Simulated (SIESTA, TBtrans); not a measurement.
# Transport through 1,2-ethanediamine between adatoms on two Au(111) faces, 3 x 3 cell, part 3 of 3

Aim: how much does the transmission of 1,2-ethanediamine between adatoms on two Au(111) faces, 3 x 3 cell hang on the level of theory, and what does each level cost? The current runs along the third cell vector; the first and last atoms are layers of the leads.

SIESTA 5.4.2 and TBtrans 5.4.2; PBE, numerical atomic orbitals (DZP), PseudoDojo norm-conserving files converted to PSML; other levels are named step by step (the session's first sound run).

So far, conductance (G₀): step 4 (transmission at zero bias, case PBE, DZP) 0.0167. Also open channels of the lead: step 4 7.68.

## 5. The junction at zero bias, case basis SZP

This step: PBE, numerical atomic orbitals (SZP), PseudoDojo norm-conserving files converted to PSML; periodic run of the junction (SIESTA 5.4.2).

Changed here: basis SZP. A smaller basis is cheaper as a rule and a larger one more complete; the conductance shows what that is worth. The electrode was run again at this level first.

The input, DEV.fdf:

```
SystemLabel DEV
NumberOfAtoms 86
NumberOfSpecies 4
%block ChemicalSpeciesLabel
  1 79 Au
  2 7 N
  3 1 H
  4 6 C
%endblock ChemicalSpeciesLabel
LatticeConstant 1.0 Ang
%block LatticeVectors
  8.845906 0.000000 0.000000
  4.422953 7.660779 0.000000
  0.000000 0.000000 28.726633
%endblock LatticeVectors
AtomicCoordinatesFormat Ang
%block AtomicCoordinatesAndAtomicSpecies
  0.000000 0.000000 1.203775 1
  1.474318 2.553593 1.203775 1
  2.948635 5.107186 1.203775 1
  2.948635 0.000000 1.203775 1
  4.422953 2.553593 1.203775 1
  5.897271 5.107186 1.203775 1
  5.897271 0.000000 1.203775 1
  7.371588 2.553593 1.203775 1
  8.845906 5.107186 1.203775 1
  1.474318 0.851198 3.611326 1
  2.948635 3.404791 3.611326 1
  4.422953 5.958384 3.611326 1
  4.422953 0.851198 3.611326 1
  5.897271 3.404791 3.611326 1
  7.371588 5.958384 3.611326 1
  7.371588 0.851198 3.611326 1
  8.845906 3.404791 3.611326 1
  10.320223 5.958384 3.611326 1
  2.948635 1.702395 6.018877 1
  4.422953 4.255988 6.018877 1
  5.897271 6.809581 6.018877 1
  5.897271 1.702395 6.018877 1
  7.371588 4.255988 6.018877 1
  8.845906 6.809581 6.018877 1
  8.845906 1.702395 6.018877 1
  10.320223 4.255988 6.018877 1
  11.794541 6.809581 6.018877 1
  4.422953 2.553593 8.185672 1
  3.983956 2.300130 10.130698 2
  3.045787 2.697911 10.172473 3
  3.859399 1.288755 10.172479 3
  4.876420 3.833386 11.230838 3
  5.758020 2.306466 11.230848 3
  4.755731 2.745739 11.288684 4
  4.090167 2.361472 12.622847 4
  3.969459 1.273827 12.680687 3
  3.087886 2.800761 12.680688 3
  5.800116 2.409269 13.739053 3
  4.986516 3.818435 13.739066 3
  4.861951 2.807061 13.780834 2
  4.422953 2.553593 15.725859 1
  1.474318 0.851198 17.892655 1
  2.948635 3.404791 17.892655 1
  4.422953 5.958384 17.892655 1
  4.422953 0.851198 17.892655 1
  5.897271 3.404791 17.892655 1
  7.371588 5.958384 17.892655 1
  7.371588 0.851198 17.892655 1
  8.845906 3.404791 17.892655 1
  10.320223 5.958384 17.892655 1
  2.948635 1.702395 20.300205 1
  4.422953 4.255988 20.300205 1
  5.897271 6.809581 20.300205 1
  5.897271 1.702395 20.300205 1
  7.371588 4.255988 20.300205 1
  8.845906 6.809581 20.300205 1
  8.845906 1.702395 20.300205 1
  10.320223 4.255988 20.300205 1
  11.794541 6.809581 20.300205 1
  0.000000 0.000000 22.707756 1
  1.474318 2.553593 22.707756 1
  2.948635 5.107186 22.707756 1
  2.948635 0.000000 22.707756 1
  4.422953 2.553593 22.707756 1
  5.897271 5.107186 22.707756 1
  5.897271 0.000000 22.707756 1
  7.371588 2.553593 22.707756 1
  8.845906 5.107186 22.707756 1
  1.474318 0.851198 25.115307 1
  2.948635 3.404791 25.115307 1
  4.422953 5.958384 25.115307 1
  4.422953 0.851198 25.115307 1
  5.897271 3.404791 25.115307 1
  7.371588 5.958384 25.115307 1
  7.371588 0.851198 25.115307 1
  8.845906 3.404791 25.115307 1
  10.320223 5.958384 25.115307 1
  2.948635 1.702395 27.522857 1
  4.422953 4.255988 27.522857 1
  5.897271 6.809581 27.522857 1
  5.897271 1.702395 27.522857 1
  7.371588 4.255988 27.522857 1
  8.845906 6.809581 27.522857 1
  8.845906 1.702395 27.522857 1
  10.320223 4.255988 27.522857 1
  11.794541 6.809581 27.522857 1
%endblock AtomicCoordinatesAndAtomicSpecies
XC.Functional GGA
XC.Authors PBE
PAO.BasisSize SZP
PAO.EnergyShift 0.01 Ry
PAO.SplitNorm 0.15
Mesh.Cutoff 300 Ry
ElectronicTemperature 300 K
Spin non-polarized
MaxSCFIterations 200
SCF.MustConverge true
SCF.DM.Tolerance 0.0001
SCF.H.Tolerance 0.001 eV
SCF.Mixer.Method Pulay
SCF.Mixer.Weight 0.05
SCF.Mixer.History 10
WriteMullikenPop 1
%block kgrid.MonkhorstPack
  4 0 0 0.0
  0 4 0 0.0
  0 0 2 0.0
%endblock kgrid.MonkhorstPack
%block TS.Elecs
  Left
  Right
%endblock TS.Elecs
%block TS.Elec.Left
  HS ELEC.TSHS
  chemical-potential Left
  semi-inf-direction -A3
  electrode-position 1
  bulk false
  Eta 0.0001 eV
  Out-of-core true
  tbt.Out-of-core false
%endblock TS.Elec.Left
%block TS.Elec.Right
  HS ELEC.TSHS
  chemical-potential Right
  semi-inf-direction +A3
  electrode-position end -1
  bulk false
  Eta 0.0001 eV
  Out-of-core true
  tbt.Out-of-core false
%endblock TS.Elec.Right
%block TS.ChemPots
  Left
  Right
%endblock TS.ChemPots
%block TS.ChemPot.Left
  mu V/2
  contour.eq
    begin
      C-Left
      T-Left
    end
%endblock TS.ChemPot.Left
%block TS.Contour.C-Left
  part circle
  from -130.0 eV + V/2 to -10 kT + V/2
  points 40
  method g-legendre
%endblock TS.Contour.C-Left
%block TS.Contour.T-Left
  part tail
  from prev to inf
  points 10
  method g-fermi
%endblock TS.Contour.T-Left
%block TS.ChemPot.Right
  mu -V/2
  contour.eq
    begin
      C-Right
      T-Right
    end
%endblock TS.ChemPot.Right
%block TS.Contour.C-Right
  part circle
  from -130.0 eV - V/2 to -10 kT - V/2
  points 40
  method g-legendre
%endblock TS.Contour.C-Right
%block TS.Contour.T-Right
  part tail
  from prev to inf
  points 10
  method g-fermi
%endblock TS.Contour.T-Right
TS.Elecs.Neglect.Principal true
TS.Contours.Eq.Pole 2.5 eV
%block TS.Contours.nEq
  neq
%endblock TS.Contours.nEq
%block TS.Contour.nEq.neq
  part line
  from -|V|/2 - 5 kT to |V|/2 + 5 kT
  delta 0.02 eV
  method mid-rule
%endblock TS.Contour.nEq.neq
SaveElectrostaticPotential true
DM.UseSaveDM true
SolutionMethod diagon
TS.HS.Save true
```

On the command line:

```sh
$ OMP_NUM_THREADS=1 mpirun -n 4 siesta DEV.fdf > szp.scf0.out
```

Log:

```text
[...]
initatomlists: Number of atoms, orbitals, and projectors:     86  1030  1922
siesta: k-grid: Number of k-points = 23
Attempting to read DM from file... Failed...
InitMesh: MESH = 80 x 80 x 300 = 1920000
[...]
iscf     Eharris(eV)        E_KS(eV)     FreeEng(eV)     dDmax    Ef(eV) dHmax(eV)
[...]
scf:   19  -299293.384208  -299293.384200  -299293.432838  0.000092 -1.773328  0.002380
   scf:   20  -299293.384210  -299293.384206  -299293.432845  0.000135 -1.773540  0.001958
   scf:   21  -299293.384208  -299293.384207  -299293.432846  0.000020 -1.773577  0.001928
   scf:   22  -299293.384217  -299293.384212  -299293.432848  0.000059 -1.773691  0.000884
[...]
SCF Convergence by DM+H criterion
max |DM_out - DM_in|         :     0.0000593914
max |H_out - H_in|      (eV) :     0.0008841517
SCF cycle converged after 22 iterations
siesta:         Total = -299293.384212
siesta:         Fermi =      -1.773691
dhscf: Vacuum level (max, mean) =    1.077388    0.249759 eV
Job completed
```

Run time: 13 min. Hardware: 4 MPI ranks of Arm Neoverse V1, shared host; peak memory 1.4 GiB.

This step gave:

```
free energy  : -299293.4328 eV
Fermi energy : -1.774 eV
orbitals     : 1030
```

The largest force on an atom between the electrode layers is 3.9 eV/Å, so this geometry lies far from its minimum at this level.

## 6. T(E) at 0 V, case basis SZP

This step: PBE, numerical atomic orbitals (SZP), PseudoDojo norm-conserving files converted to PSML; Hamiltonian of the periodic cell between leads' self-energies (TBtrans 5.4.2).

The input, TBT.fdf:

```
TS.Voltage 0 eV
TBT.HS DEV.TSHS
%block TBT.k
  4 0 0 0.0
  0 4 0 0.0
  0 0 1 0.0
%endblock TBT.k
%block TBT.Contour.line
  from -1.02 eV to 1.02 eV
  delta 0.04 eV
  method mid-rule
%endblock TBT.Contour.line
TBT.T.Bulk true
TBT.DOS.Gf true
TBT.T.Eig 3
TBT.Elecs.Eta 0.0001 eV
%include DEV.fdf
```

On the command line:

```sh
$ OMP_NUM_THREADS=1 mpirun -n 4 tbtrans TBT.fdf > szp.tbt0.out
```

Log:

```text
[set-up: chosen lines alone; mixer, timer, moment and ruler lines and repeats of a warning are left out throughout]
                           *  WELCOME TO TBtrans  *
reinit: Reading from file TBT.fdf
reinit: System Label: DEV
tbt: Number of transport k-points = 10
tbt: Electronic temperature (reference)             =  300.0000 K
tbt: No applied bias
tbt:           >> Electrodes <<
tbt: >> Left
tbt:   Chemical shift                               =    0.000000 eV
tbt:   Electronic temperature                       =  300.000000 K
[...]
tbt:   Electronic temperature                       =  300.000000 K
tbt:   Electrode self-energy imaginary Eta          =  0.1000E-03 eV
ts:              >> TBtrans contour <<
 Left principal cell is perfect!
 Right principal cell is perfect!
Region (32): [A]-device
  [ 28 -- 59 ]
  [ 1 -- 27 ]
  [ 28 -- 34 ]
  [ 60 -- 86 ]
  [ 42 -- 59 ]
Region (3): [TRI] device region
tbt: [memory] sum of electrode and sparse: 28.150 MB
tbt: Estimated file size of DEV.TBT.nc: 2.027 MB
[...]
Currents (ensure entire Fermi function window):
Left -> Right, V [V] / I [A]:  0.00000     V /  0.00000     A
Left -> Right, V [V] / P [W]:  0.00000     V /  0.00000     W
```

Run time: 11 min. Hardware: 4 MPI ranks; peak memory 0.4 GiB.

Numbers from this step:

```
transmission at the Fermi level : 0.01518
conductance                     : 0.01541 G₀
thermopower                     : -11.72 μV/K
```

One spin. Transmission against energy, zero at the Fermi level:

| energy (eV) | transmission |
| --- | --- |
| -1.000 | 0.00926 |
| -0.920 | 0.00932 |
| -0.800 | 0.00968 |
| -0.720 | 0.0101 |
| -0.600 | 0.0117 |
| -0.520 | 0.0145 |
| -0.400 | 0.0202 |
| -0.320 | 0.0153 |
| -0.200 | 0.0132 |
| -0.120 | 0.0136 |
| 0.000 | 0.0152 |
| 0.120 | 0.0193 |
| 0.200 | 0.0443 |
| 0.320 | 0.0130 |
| 0.400 | 0.00952 |
| 0.480 | 0.00975 |
| 0.600 | 0.0107 |
| 0.720 | 0.0122 |
| 0.800 | 0.0133 |
| 0.880 | 0.0148 |
| 1.000 | 0.0178 |

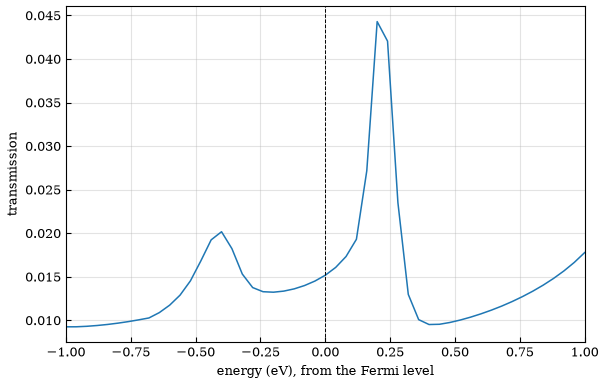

Transmission, plotted against energy.

The conductance is 0.0154 G0, 7.8 % under that of the case PBE, DZP. At the Fermi level one eigenchannel carries it, with T = 0.015 (means over the transverse mesh). The thermopower is negative, since T(E) rises through the Fermi level.

## 7. Levels compared

This step: transmission of one junction over levels of basis, functional and code, with cost (SIESTA post-processed).

The levels are set side by side. They share one geometry, unless a row names other leads, so they differ by the settings that each row names.

Times from shared hosts. Ladder, by row:

| level | program | T at E_F, sum over listed spins | conductance (G0) | r.m.s. of T(E) from the first row | core-minutes, all zero-bias steps |
| --- | --- | --- | --- | --- | --- |
| PBE, DZP | TBtrans | 0.01658 | 0.01671 | 0 | 281.7 |
| basis SZP | TBtrans | 0.01518 | 0.01541 | 0.00672 | 103.2 |

1e-10 stands for smaller values and for energies where a level's lead has no channel. The transmission by energy, zero at the Fermi level:

| energy (eV) | PBE, DZP | basis SZP |
| --- | --- | --- |
| -1.000 | 0.0129 | 0.00926 |
| -0.800 | 0.0126 | 0.00968 |
| -0.600 | 0.0140 | 0.0117 |
| -0.400 | 0.0279 | 0.0202 |
| -0.200 | 0.0155 | 0.0132 |
| 0.000 | 0.0166 | 0.0152 |
| 0.200 | 0.0236 | 0.0443 |
| 0.280 | 0.0576 | 0.0235 |
| 0.400 | 0.0102 | 0.00952 |
| 0.600 | 0.0103 | 0.0107 |
| 0.800 | 0.0121 | 0.0133 |
| 1.000 | 0.0149 | 0.0178 |

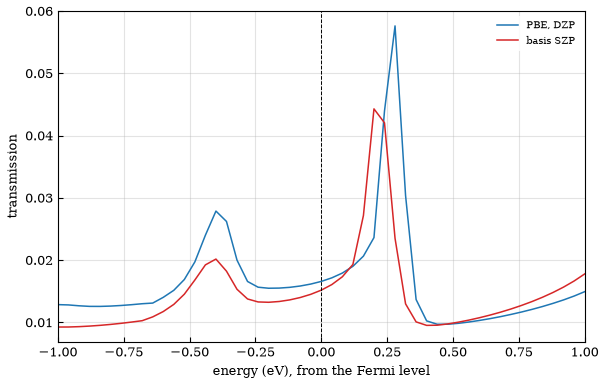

Transmission, plotted against energy.

## 8. Summary of results

- conductance, PBE, DZP: 0.0167 G₀
- conductance, basis SZP: 0.0154 G₀

The conductance is 0.0167 G0 by PBE, DZP and spans 0.0154 (basis SZP) to 0.0167 G0 (PBE, DZP) over the 2 levels of the ladder counted here; side tests aren't counted. So the choice hardly matters here. Among rungs that give a conductance the cost spans 103 to 282 core-minutes on shared hosts, where costs within about 30 % count as alike and the number of cycles enters too; among the ladder's rungs the cheapest within 10 % of the conductance by PBE, DZP is basis SZP, a match at the Fermi level that need not hold over the whole curve. The geometry stands as built, unrelaxed; at zero bias the first case bears forces up to 2.8 eV/Å on atoms away from the electrode layers. Semilocal functionals misplace molecular levels, as a rule towards the Fermi level. The lower face lies in the electrode layer itself, so the junction's own Hamiltonian is kept there and the leads enter by their self-energies alone. The transverse mesh and the energy step were not refined, so the conductance is not shown to be converged. Spin-orbit coupling is left out. Of the session's 7 records, 1 is not shown: repeated electrode runs and relaxations, cycles of the same form as earlier ones, some side tests of settings, or summaries that rest on unsound runs.

[Logs are printed without paths, hosts, clocks, repeated set-up lines and the standing remarks that a program may print on its own settings, such as how far it seeks lower states.]

[Hosts, paths, dates, database ids (printed as entryN), source tags and the programs' standing remarks are cut or masked in the printed files.]

[The hand estimate by Mott's formula is printed only where it lies within 25 % of the full integral.]
